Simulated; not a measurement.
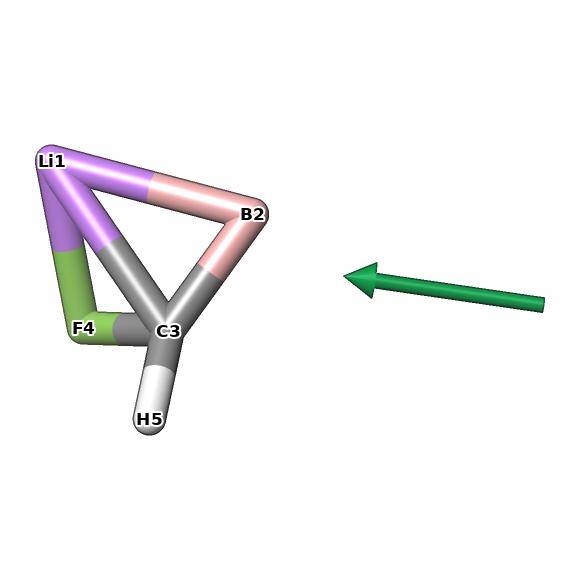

The arrow beside the molecule shows the direction of the dipole moment, from the negative to the positive end (its length means nothing). The computed structure is the end point of a PBE0-D4/def2-TZVP optimisation. No frequency run is at hand to confirm it as a minimum. Method: RKS PBE0-D4/def2-TZVP.

Estimate the dipole moment.

Answer. 5.38 D; it points from the side of B2 to the side of Li1 (the outermost atoms at the two ends).

Timing: the PBE0-D4/def2-TZVP run behind this (5 atoms in its input) took 14 s on 2 threads of Intel Xeon Platinum 8259CL. The host was shared with other jobs. The program was a development build.
